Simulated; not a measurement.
Input of the run:

```
crystal:
  lattice:
    - [4.172794, 0.0, 0.0]
    - [0.0, 4.172794, 0.0]
    - [0.0, 0.0, 4.172794]
  atoms:
    - { symbol: Re, position: [0.14, 0.14, 0.14] }
    - { symbol: Re, position: [0.36, 0.86, 0.64] }
    - { symbol: Re, position: [0.64, 0.36, 0.86] }
    - { symbol: Re, position: [0.86, 0.64, 0.36] }
    - { symbol: B, position: [0.84, 0.84, 0.84] }
    - { symbol: B, position: [0.66, 0.16, 0.34] }
    - { symbol: B, position: [0.34, 0.66, 0.16] }
    - { symbol: B, position: [0.16, 0.34, 0.66] }
  symmetry: { tolerance: 0.0003 }
kpoints:
  mp_grid: { grid: [8, 8, 8], shift: [0, 0, 0] }
  band_path:
    path:
      - [0.0, 0.0, 0.0]
      - [0.0, 0.5, 0.0]
      - [0.5, 0.5, 0.0]
      - [0.0, 0.0, 0.0]
      - [0.5, 0.5, 0.5]
      - [0.0, 0.5, 0.0]
      - [0.5, 0.5, 0.5]
      - [0.5, 0.5, 0.0]
      - [0.5, 0.0, 0.0]
    npoints: 7
magnetization:
  spin_polarized: false
scf:
  occupations: { method: fermi_dirac }
  lower_state_search: "off"
  max_iter: 200
hamiltonian:
  pseudopotentials: { kind: paw }
  xc: pbesol
basis:
  ecutwfc: 420
  fft_grid_basis: typed
output:
  forces: true
  stress: true
  eigenvalues: true
  bader: true
  populations: true
  elf: true
  write_potential: true
  volumetric_format: npy
  dos:
    e_range: [-12, 8]
    de: 0.05
    projected: { site_lists: { B: [B], Re: [Re] } }
checkpoint:
  read: saved_state
```

What does the calculation give for the electronic structure? The path is Γ–X–M–Γ–R–X–R–M–X1.

A metal: 4 bands cross the Fermi level along this path. Bands cross the Fermi level on every line of the path. At M the nearest levels lie 0.42 eV below and 1.21 eV above the Fermi level. The density of states at the Fermi level is about 3.5 per eV and cell (mean within 0.25 eV), or 0.43 per atom.

The structure was built from a prototype or by substitution, so it need not be a known phase. The atoms aren't at rest in this cell (largest force 1.5 eV/Å), so the relaxed material can differ. The cell is at 74 GPa in this functional. Spin-orbit coupling is left out, which matters for Re.

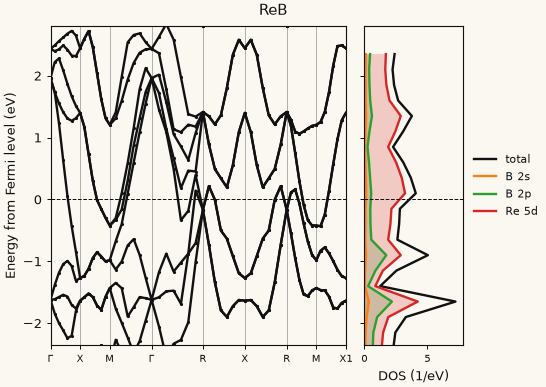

Band structure and density of states. Energies are counted from the Fermi level. The path runs straight from each named point to the next. The partial curves are projected on Löwdin-orthogonalised atomic shells.

Timing: the run behind this (8 atoms in its input) took 2.5 min of wall time on one thread (processor not recorded). The program was a development build.
